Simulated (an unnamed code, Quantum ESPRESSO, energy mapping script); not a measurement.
# CrSe2 in the CdI2 structure: energy mapping under PBE+U (4.62 eV), QE, GBRV

Wanted: the magnetic order of CrSe2 in the CdI2 structure, its couplings and an estimate of its ordering temperature, by PBE+U (4.62 eV), QE, GBRV.

Calculated with Quantum ESPRESSO 7.5; PBE with U = 4.62 eV on Cr d, ortho-atomic projectors, k-point spacing 0.4 1/Å; plane waves, U on orthogonalised atomic orbitals unless named otherwise, collinear spin, no spin–orbit coupling.

### 1. The starting structure

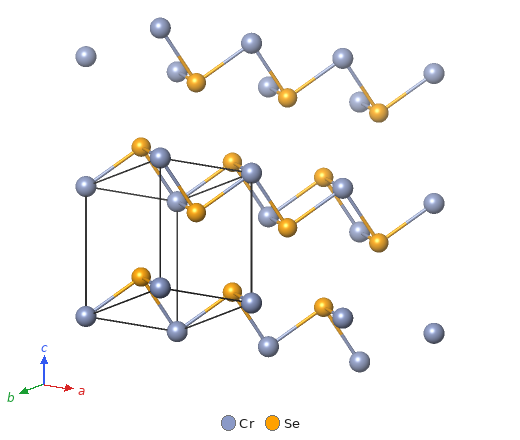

The starting structure, seen from a free direction (chromium light blue, selenium orange). 3×1×2 cells are drawn. Bonds to atoms that aren't drawn are left out. Some periodic images of atoms are drawn too.

This cell was built for the study (CdI2 prototype, lattice guessed from radii), not taken from an experiment; the compound need not form in this structure.

The cell was relaxed beforehand in the unnamed code under PBEsol with U = 3.68 eV on Cr d, ortho-atomic projectors, D3(BJ) dispersion, from parallel moments.

The U corrects the self-interaction that lets semilocal functionals spread d and f electrons too far. Its value here is typed, not computed. These runs use Quantum ESPRESSO. Settings are also changed on purpose: k-point spacing 0.4 1/Å.

### 2. Run 1 (parallel; cell A, 6 atoms)

Each cell gets its own parallel run on the same mesh, so that most of the mesh error cancels in the differences.

The potential files are GBRV's for PBE; pw.x takes the functional from them.

File pw.in:

```
&control
  calculation = 'scf'
  prefix = 'pw'
  outdir = './tmp/'
  pseudo_dir = './pseudo/'
  verbosity = 'low'
/
&system
  ibrav = 0
  nat = 6
  ntyp = 2
  ecutwfc = 45
  ecutrho = 360
  nbnd = 41
  occupations = 'smearing'
  smearing = 'fd'
  degauss = 0.00367493
  nspin = 2
  starting_magnetization(1) = 0.2143
/
&electrons
  conv_thr = 1.5e-08
  electron_maxstep = 120
  mixing_beta = 0.3
  mixing_mode = 'plain'
/
ATOMIC_SPECIES
  Cr 51.9961 Cr.upf
  Se 78.9710 Se.upf
CELL_PARAMETERS angstrom
  -3.52805220 0.00000000 0.00000000
  0.00000000 0.00000000 -5.30832437
  0.00000000 -6.11076566 0.00000000
ATOMIC_POSITIONS crystal
  Cr 0.50000000 0.00000000 0.50000000
  Cr 0.00000000 0.00000000 0.00000000
  Se 0.50000000 0.73059478 0.16666667
  Se 0.00000000 0.73059478 0.66666667
  Se 0.00000000 0.26940522 0.33333333
  Se 0.50000000 0.26940522 0.83333333
K_POINTS automatic
  5 3 3 0 0 0
HUBBARD {ortho-atomic}
U Cr-3d 4.62
```

Launch:

```
$ OMP_NUM_THREADS=1 mpirun -n 4 pw.x -nk 4 -in pw.in > pw.out
```

Output:

```text
Program PWSCF v.7.5 starts
[...]
unit-cell volume          =     772.2976 (a.u.)^3
     number of atoms/cell      =            6
[...]
number of electrons       =        52.00
     number of Kohn-Sham states=           41
     kinetic-energy cutoff     =      45.0000  Ry
     charge density cutoff     =     360.0000  Ry
     scf convergence threshold =      1.5E-08
[...]
Exchange-correlation= SLA  PW   PBE  PBE
[...]
Hubbard projectors: ortho-atomic
     Hubbard parameters of DFT+U (Dudarev formulation) in eV:
[...]
atomic species   magnetization
[...]
4 Sym. Ops., with inversion, found
[...]
number of k points=    15  Fermi-Dirac smearing, width (Ry)=  0.0037
[...]
Number of occupied Hubbard levels =    6.8000
     Atomic wfc used for Hubbard projectors are orthogonalized
[...]
iteration #  1     ecut=    45.00 Ry     beta= 0.30
[...]
Number of occupied Hubbard levels =    7.5672
[...]
total energy              =    -524.77414625 Ry
     estimated scf accuracy    <       1.20020385 Ry
     total magnetization       =     4.36 Bohr mag/cell
     absolute magnetization    =     6.94 Bohr mag/cell
     iteration #  2     ecut=    45.00 Ry     beta= 0.30
[...]
total energy              =    -524.99444982 Ry
     estimated scf accuracy    <       1.26029465 Ry
     total magnetization       =     5.67 Bohr mag/cell
     absolute magnetization    =     8.10 Bohr mag/cell
     iteration #  3     ecut=    45.00 Ry     beta= 0.30
[...]
total energy              =    -525.13715804 Ry
     estimated scf accuracy    <       0.06390680 Ry
     total magnetization       =     5.49 Bohr mag/cell
     absolute magnetization    =     7.78 Bohr mag/cell
     iteration #  4     ecut=    45.00 Ry     beta= 0.30
[...]
total energy              =    -525.16089856 Ry
     estimated scf accuracy    <       0.02013285 Ry
     total magnetization       =     5.50 Bohr mag/cell
     absolute magnetization    =     7.96 Bohr mag/cell
     iteration #  5     ecut=    45.00 Ry     beta= 0.30
[...]
total energy              =    -525.16552900 Ry
     estimated scf accuracy    <       0.00578588 Ry
     total magnetization       =     5.49 Bohr mag/cell
     absolute magnetization    =     8.16 Bohr mag/cell
     iteration #  6     ecut=    45.00 Ry     beta= 0.30
[...]
total energy              =    -525.16631587 Ry
     estimated scf accuracy    <       0.00036474 Ry
     total magnetization       =     5.46 Bohr mag/cell
     absolute magnetization    =     8.23 Bohr mag/cell
     iteration #  7     ecut=    45.00 Ry     beta= 0.30
[...]
total energy              =    -525.16648335 Ry
     estimated scf accuracy    <       0.00026317 Ry
     total magnetization       =     5.46 Bohr mag/cell
     absolute magnetization    =     8.25 Bohr mag/cell
     iteration #  8     ecut=    45.00 Ry     beta= 0.30
[...]
total energy              =    -525.16654332 Ry
     estimated scf accuracy    <       0.00002468 Ry
     total magnetization       =     5.45 Bohr mag/cell
     absolute magnetization    =     8.28 Bohr mag/cell
     iteration #  9     ecut=    45.00 Ry     beta= 0.30
[...]
total energy              =    -525.16656727 Ry
     estimated scf accuracy    <       0.00001083 Ry
     total magnetization       =     5.45 Bohr mag/cell
     absolute magnetization    =     8.29 Bohr mag/cell
     iteration # 10     ecut=    45.00 Ry     beta= 0.30
[...]
total energy              =    -525.16658067 Ry
     estimated scf accuracy    <       0.00000214 Ry
     total magnetization       =     5.45 Bohr mag/cell
     absolute magnetization    =     8.32 Bohr mag/cell
     iteration # 11     ecut=    45.00 Ry     beta= 0.30
[...]
total energy              =    -525.16658196 Ry
     estimated scf accuracy    <       0.00000128 Ry
     total magnetization       =     5.45 Bohr mag/cell
     absolute magnetization    =     8.32 Bohr mag/cell
     iteration # 12     ecut=    45.00 Ry     beta= 0.30
[...]
total energy              =    -525.16658365 Ry
     estimated scf accuracy    <       0.00000032 Ry
     total magnetization       =     5.44 Bohr mag/cell
     absolute magnetization    =     8.33 Bohr mag/cell
     iteration # 13     ecut=    45.00 Ry     beta= 0.30
[...]
total energy              =    -525.16658394 Ry
     estimated scf accuracy    <       0.00000004 Ry
     total magnetization       =     5.44 Bohr mag/cell
     absolute magnetization    =     8.33 Bohr mag/cell
     iteration # 14     ecut=    45.00 Ry     beta= 0.30
[...]
total energy              =    -525.16658397 Ry
     estimated scf accuracy    <       0.00000002 Ry
     total magnetization       =     5.44 Bohr mag/cell
     absolute magnetization    =     8.33 Bohr mag/cell
     iteration # 15     ecut=    45.00 Ry     beta= 0.30
[...]
Magnetic moment per site  (integrated on atomic sphere of radius R)
     atom   1 (R=0.291)  charge= 12.1217  magn=  3.1238
     atom   2 (R=0.291)  charge= 12.1216  magn=  3.1237
     atom   3 (R=0.291)  charge=  3.7027  magn= -0.2574
     atom   4 (R=0.291)  charge=  3.7026  magn= -0.2574
     atom   5 (R=0.291)  charge=  3.7026  magn= -0.2574
     atom   6 (R=0.291)  charge=  3.7027  magn= -0.2574
     End of self-consistent calculation
     =================== HUBBARD OCCUPATIONS ===================
     ------------------------ ATOM    1 ------------------------
     Tr[ns(  1)] (up, down, total) =   4.00357  0.50529  4.50885
     Atomic magnetic moment for atom   1 =   3.49828
     SPIN  1
     eigenvalues:
       0.555  0.557  0.962  0.964  0.965
     eigenvectors (columns):
      -0.005 -0.000 -0.871 -0.000 -0.491
       0.000 -0.836  0.000 -0.549  0.000
      -0.836 -0.000  0.273 -0.000 -0.477
      -0.549 -0.000 -0.407  0.000  0.729
       0.000 -0.549 -0.000  0.836 -0.000
     occupation matrix ns (before diag.):
       0.962 -0.000 -0.001 -0.002  0.000
      -0.000  0.680 -0.000  0.000 -0.187
      -0.001 -0.000  0.679 -0.188  0.000
      -0.002  0.000 -0.188  0.841 -0.000
[...]
SPIN  2
     eigenvalues:
[...]
eigenvectors (columns):
[...]
occupation matrix ns (before diag.):
[...]
------------------------ ATOM    2 ------------------------
     Tr[ns(  2)] (up, down, total) =   4.00356  0.50529  4.50884
     Atomic magnetic moment for atom   2 =   3.49827
     SPIN  1
     eigenvalues:
[...]
eigenvectors (columns):
[...]
occupation matrix ns (before diag.):
[...]
SPIN  2
     eigenvalues:
[...]
eigenvectors (columns):
[...]
occupation matrix ns (before diag.):
       0.037 -0.000  0.001  0.000  0.000
      -0.000  0.141 -0.000  0.000  0.073
       0.001 -0.000  0.144  0.074  0.000
       0.000  0.000  0.074  0.092 -0.000
       0.000  0.073  0.000 -0.000  0.091
     Number of occupied Hubbard levels =    9.0177
 ------ SPIN UP ------------
          k =-0.0000-0.0000-0.0000 (  3935 PWs)   bands (ev):
   -63.4269 -63.4252 -34.8063 -34.8046 -34.8002 -34.7830 -34.7774 -34.7768
    -5.2498  -3.4060  -2.9953  -2.8672   2.8911   3.3083   4.7900   5.2077
     5.2139   5.6597   5.8251   6.0843   6.5799   6.6360   6.6448   6.7044
     6.8049   7.3122   7.5728   9.9011   9.9127  10.7614  10.7671  11.3869
    11.3995  12.1133  14.4159  15.2117  15.6334  15.8813  16.6826  17.6382
    18.1438
          k =-0.0000-0.1925-0.0000 (  3918 PWs)   bands (ev):
   -63.4265 -63.4256 -34.8052 -34.8034 -34.7962 -34.7838 -34.7815 -34.7784
    -4.9364  -4.1245  -2.8089  -2.7733   3.2777   3.9918   4.2674   4.8947
     5.4156   5.7121   5.8318   6.1890   6.3011   6.4359   6.4582   6.5220
     7.0566   8.1350   8.2364   8.2491   9.2448   9.6010  11.3190  11.6829
    11.6981  12.0049  15.3643  15.7521  16.5723  17.0638  17.1039  17.5523
    18.1843
          k =-0.0000-0.0000-0.2215 (  3954 PWs)   bands (ev):
[...]
17.8225
          k =-0.0000-0.1925-0.2215 (  3932 PWs)   bands (ev):
[...]
18.7448
          k =-0.2000-0.0000-0.0000 (  3940 PWs)   bands (ev):
[...]
18.9300
          k =-0.2000-0.1925-0.0000 (  3950 PWs)   bands (ev):
[...]
18.3214
          k =-0.2000-0.0000-0.2215 (  3935 PWs)   bands (ev):
[...]
17.8348
          k =-0.2000-0.1925-0.2215 (  3926 PWs)   bands (ev):
[...]
18.0709
          k =-0.4000-0.0000-0.0000 (  3964 PWs)   bands (ev):
[...]
18.9483
          k =-0.4000-0.1925-0.0000 (  3937 PWs)   bands (ev):
[...]
18.0424
[...]
k = 0.0000-0.1925 0.2215 (  3932 PWs)   bands (ev):
[...]
k = 0.2000-0.1925 0.2215 (  3926 PWs)   bands (ev):
[...]
k = 0.4000-0.1925 0.2215 (  3946 PWs)   bands (ev):
[...]
------ SPIN DOWN ----------
[...]
k =-0.2000-0.1925-0.2215 (  3926 PWs)   bands (ev):
[...]
k =-0.4000-0.0000-0.0000 (  3964 PWs)   bands (ev):
[...]
k =-0.4000-0.1925-0.0000 (  3937 PWs)   bands (ev):
[...]
k =-0.4000-0.0000-0.2215 (  3945 PWs)   bands (ev):
[...]
19.0045
          k =-0.4000-0.1925-0.2215 (  3946 PWs)   bands (ev):
[...]
18.8069
          k = 0.0000-0.1925 0.2215 (  3932 PWs)   bands (ev):
[...]
19.1353
          k = 0.2000-0.1925 0.2215 (  3926 PWs)   bands (ev):
[...]
19.4168
          k = 0.4000-0.1925 0.2215 (  3946 PWs)   bands (ev):
   -59.9368 -59.9365 -31.3925 -31.3916 -31.3560 -31.3526 -31.3377 -31.3348
    -3.9038  -3.5249  -3.2520  -3.2416   3.8682   3.9442   4.4175   4.5784
     6.3220   6.8921   6.9766   7.0421   7.7556   8.1830   8.2330   8.8010
    12.2258  12.4821  13.2533  13.3929  13.5240  13.9184  14.0577  14.2119
    14.2621  14.6808  15.2720  15.5954  15.6224  16.8858  17.9820  18.7217
    18.9224
     the Fermi energy is     8.8602 ev
!    total energy              =    -525.16658400 Ry
     estimated scf accuracy    <          2.8E-09 Ry
     smearing contrib. (-TS)   =      -0.00131142 Ry
     internal energy E=F+TS    =    -525.16527258 Ry
     The total energy is F=E-TS. E is the sum of the following terms:
     one-electron contribution =    -245.92322767 Ry
     hartree contribution      =     144.60503531 Ry
     xc contribution           =    -164.25585027 Ry
     ewald contribution        =    -259.93878683 Ry
     Hubbard energy            =       0.34755688 Ry
     total magnetization       =     5.44 Bohr mag/cell
     absolute magnetization    =     8.33 Bohr mag/cell
     convergence has been achieved in  15 iterations
=------------------------------------------------------------------------------=
   JOB DONE.
=------------------------------------------------------------------------------=
```

Run time: 37 s. Hardware: 4 MPI ranks of Arm Neoverse V2, shared host; peak memory 0.77 GiB.

The run ends ferromagnetic.

### 3. Compensated +− start in cell A (6 atoms)

This order reverses 4 of the 6 neighbours at 3.53 Å, 0 of the 2 neighbours at 5.31 Å and 4 of the 6 neighbours at 6.11 Å, counted for an average magnetic atom.

pw.in: that of step 2 with these lines changed.

```diff
@@ -10,6 +10,6 @@
   nat = 6
-  ntyp = 2
+  ntyp = 3
   ecutwfc = 45
   ecutrho = 360
-  nbnd = 41
+  nbnd = 38
   occupations = 'smearing'
@@ -19,2 +19,3 @@
   starting_magnetization(1) = 0.2143
+  starting_magnetization(2) = -0.2143
 /
@@ -27,3 +28,4 @@
 ATOMIC_SPECIES
-  Cr 51.9961 Cr.upf
+  Cr1 51.9961 Cr.upf
+  Cr2 51.9961 Cr.upf
   Se 78.9710 Se.upf
@@ -34,4 +36,4 @@
 ATOMIC_POSITIONS crystal
-  Cr 0.50000000 0.00000000 0.50000000
-  Cr 0.00000000 0.00000000 0.00000000
+  Cr1 0.50000000 0.00000000 0.50000000
+  Cr2 0.00000000 0.00000000 0.00000000
   Se 0.50000000 0.73059478 0.16666667
@@ -43,2 +45,3 @@
 HUBBARD {ortho-atomic}
-U Cr-3d 4.62
+U Cr1-3d 4.62
+U Cr2-3d 4.62
```

Output:

```text
[banner, memory and clock lines left out]
Program PWSCF v.7.5 starts
[...]
unit-cell volume          =     772.2976 (a.u.)^3
     number of atoms/cell      =            6
[...]
number of electrons       =        52.00
     number of Kohn-Sham states=           38
     kinetic-energy cutoff     =      45.0000  Ry
     charge density cutoff     =     360.0000  Ry
     scf convergence threshold =      1.5E-08
[...]
Exchange-correlation= SLA  PW   PBE  PBE
[...]
Hubbard projectors: ortho-atomic
     Hubbard parameters of DFT+U (Dudarev formulation) in eV:
[...]
atomic species   magnetization
[...]
4 Sym. Ops., with inversion, found
[...]
number of k points=    15  Fermi-Dirac smearing, width (Ry)=  0.0037
[...]
Number of occupied Hubbard levels =    6.8000
     Atomic wfc used for Hubbard projectors are orthogonalized
[...]
iteration #  1     ecut=    45.00 Ry     beta= 0.30
[...]
Number of occupied Hubbard levels =    7.6058
[...]
total energy              =    -524.79471058 Ry
     estimated scf accuracy    <       1.14943715 Ry
     total magnetization       =    -0.00 Bohr mag/cell
     absolute magnetization    =     6.42 Bohr mag/cell
     iteration #  2     ecut=    45.00 Ry     beta= 0.30
[...]
total energy              =    -525.00221885 Ry
     estimated scf accuracy    <       1.11220715 Ry
     total magnetization       =    -0.00 Bohr mag/cell
     absolute magnetization    =     7.62 Bohr mag/cell
     iteration #  3     ecut=    45.00 Ry     beta= 0.30
[...]
total energy              =    -525.12923779 Ry
     estimated scf accuracy    <       0.05950603 Ry
     total magnetization       =    -0.00 Bohr mag/cell
     absolute magnetization    =     7.28 Bohr mag/cell
[...]
total energy              =    -525.15614069 Ry
[...]
iteration # 14     ecut=    45.00 Ry     beta= 0.30
[...]
total energy              =    -525.15614074 Ry
     estimated scf accuracy    <       0.00000002 Ry
     total magnetization       =    -0.00 Bohr mag/cell
     absolute magnetization    =     7.69 Bohr mag/cell
     iteration # 15     ecut=    45.00 Ry     beta= 0.30
[...]
Magnetic moment per site  (integrated on atomic sphere of radius R)
     atom   1 (R=0.291)  charge= 12.1162  magn=  3.1128
     atom   2 (R=0.291)  charge= 12.1161  magn= -3.1128
[...]
eigenvectors (columns):
[...]
occupation matrix ns (before diag.):
[...]
------------------------ ATOM    2 ------------------------
     Tr[ns(  2)] (up, down, total) =   0.50524  3.99103  4.49627
     Atomic magnetic moment for atom   2 =  -3.48579
     SPIN  1
     eigenvalues:
[...]
eigenvectors (columns):
[...]
occupation matrix ns (before diag.):
[...]
SPIN  2
     eigenvalues:
[...]
eigenvectors (columns):
[...]
occupation matrix ns (before diag.):
[...]
-0.007  0.000 -0.196  0.835 -0.000
       0.000 -0.197  0.000 -0.000  0.828
     Number of occupied Hubbard levels =    8.9925
 ------ SPIN UP ------------
          k =-0.0000-0.0000-0.0000 (  3935 PWs)   bands (ev):
   -63.4925 -60.0171 -34.8767 -34.8456 -34.8447 -31.4650 -31.4294 -31.4059
    -5.3516  -3.5569  -3.0865  -3.0133   3.1219   3.5580   5.0925   5.5717
     5.6040   6.0222   6.2673   6.3923   7.0663   7.2200   7.4984   8.1254
[...]
13.7643  13.9712  14.4557  15.7549  16.0015  16.2216
          k =-0.0000-0.1925-0.0000 (  3918 PWs)   bands (ev):
[...]
13.9443  13.9785  15.7600  15.9798  16.8000  17.2909
          k =-0.0000-0.0000-0.2215 (  3954 PWs)   bands (ev):
[...]
13.9262  14.1784  14.5807  15.1400  15.6840  17.2376
[...]
k = 0.0000-0.1925 0.2215 (  3932 PWs)   bands (ev):
[...]
k = 0.2000-0.1925 0.2215 (  3926 PWs)   bands (ev):
[...]
k = 0.4000-0.1925 0.2215 (  3946 PWs)   bands (ev):
[...]
------ SPIN DOWN ----------
[...]
k =-0.4000-0.0000-0.2215 (  3945 PWs)   bands (ev):
[...]
k =-0.4000-0.1925-0.2215 (  3946 PWs)   bands (ev):
[...]
k = 0.0000-0.1925 0.2215 (  3932 PWs)   bands (ev):
[...]
k = 0.2000-0.1925 0.2215 (  3926 PWs)   bands (ev):
[...]
13.7161  13.9019  15.7194  16.5307  16.8848  17.1128
          k = 0.4000-0.1925 0.2215 (  3946 PWs)   bands (ev):
[...]
5.2412   5.7581   6.1672   6.3936   6.7974   7.0184   7.1285   7.6557
     8.1313   8.5267   8.9196  10.7214  11.1849  13.0509  13.2351  13.4326
    14.0414  14.0568  15.1054  15.3407  15.4767  16.6973
     the Fermi energy is     8.9082 ev
!    total energy              =    -525.15614077 Ry
     estimated scf accuracy    <       0.00000001 Ry
     smearing contrib. (-TS)   =      -0.00256578 Ry
     internal energy E=F+TS    =    -525.15357499 Ry
     The total energy is F=E-TS. E is the sum of the following terms:
     one-electron contribution =    -245.80717176 Ry
     hartree contribution      =     144.48825476 Ry
     xc contribution           =    -164.24179684 Ry
     ewald contribution        =    -259.93878683 Ry
     Hubbard energy            =       0.34592569 Ry
     total magnetization       =    -0.00 Bohr mag/cell
     absolute magnetization    =     7.69 Bohr mag/cell
     convergence has been achieved in  15 iterations
```

Elapsed: 37 s, on 4 MPI ranks; peak memory 0.77 GiB; 2.5 min of CPU time.

The run ends antiferromagnetic, 75.31 meV a magnetic atom above the parallel order of its cell (energies taken at zero occupation width, not the printed F).

### 4. Run 3 (parallel; cell B, 6 atoms)

A new cell needs its own zero of energy.

This run holds the same structure in another cell (b 5.308 → 3.528 Å, c 6.111 → 10.617 Å, γ 90.0 → 120.0°).

File pw.in:

```
&control
  calculation = 'scf'
  prefix = 'pw'
  outdir = './tmp/'
  pseudo_dir = './pseudo/'
  verbosity = 'low'
/
&system
  ibrav = 0
  nat = 6
  ntyp = 2
  ecutwfc = 45
  ecutrho = 360
  nbnd = 41
  occupations = 'smearing'
  smearing = 'fd'
  degauss = 0.00367493
  nspin = 2
  starting_magnetization(1) = 0.2143
/
&electrons
  conv_thr = 1.5e-08
  electron_maxstep = 120
  mixing_beta = 0.3
  mixing_mode = 'plain'
/
ATOMIC_SPECIES
  Cr 51.9961 Cr.upf
  Se 78.9710 Se.upf
CELL_PARAMETERS angstrom
  3.52805220 0.00000000 0.00000000
  -1.76402610 3.05538283 0.00000000
  0.00000000 0.00000000 10.61664873
ATOMIC_POSITIONS crystal
  Cr 0.00000000 0.00000000 0.00000000
  Cr 0.00000000 0.00000000 0.50000000
  Se 0.33333333 0.66666667 0.13470261
  Se 0.33333333 0.66666667 0.63470261
  Se 0.66666667 0.33333333 0.36529739
  Se 0.66666667 0.33333333 0.86529739
K_POINTS automatic
  6 6 2 0 0 0
HUBBARD {ortho-atomic}
U Cr-3d 4.62
```

Output:

```text
[banner, memory and clock lines left out]
Program PWSCF v.7.5 starts
[...]
unit-cell volume          =     772.2976 (a.u.)^3
     number of atoms/cell      =            6
[...]
number of electrons       =        52.00
     number of Kohn-Sham states=           41
     kinetic-energy cutoff     =      45.0000  Ry
     charge density cutoff     =     360.0000  Ry
[...]
The total energy is F=E-TS. E is the sum of the following terms:
     one-electron contribution =    -245.89785656 Ry
     hartree contribution      =     144.57993181 Ry
     xc contribution           =    -164.25405593 Ry
     ewald contribution        =    -259.93878696 Ry
     Hubbard energy            =       0.34703172 Ry
     total magnetization       =     5.52 Bohr mag/cell
     absolute magnetization    =     8.28 Bohr mag/cell
     convergence has been achieved in  14 iterations
[key lines of the parts left out:]
!    total energy              =    -525.16524508 Ry
the Fermi energy is     8.8447 ev
```

Wall time 33 s (4 MPI ranks); peak memory 0.74 GiB; 2.2 min of CPU time.

The run ends ferromagnetic. For each magnetic atom its energy differs from the parallel run of the first cell by 9.78 meV, an error that one common reference would have brought in.

(Continued in part 2 of 2.)

[Logs and program files are shortened in this print: banners, set-up blocks, solver, clock and traceback lines can be left out without a mark of their own.]

[Logs are printed without paths, hosts, clocks, repeated set-up lines and the standing remarks that a program may print on its own settings, such as how far it seeks lower states.]

[Hosts, paths, dates, database ids (printed as entryN), source tags and the programs' standing remarks are cut or masked in the printed files.]

[Where a cell is said to come from a database of computed structures, the database is the Materials Project.]
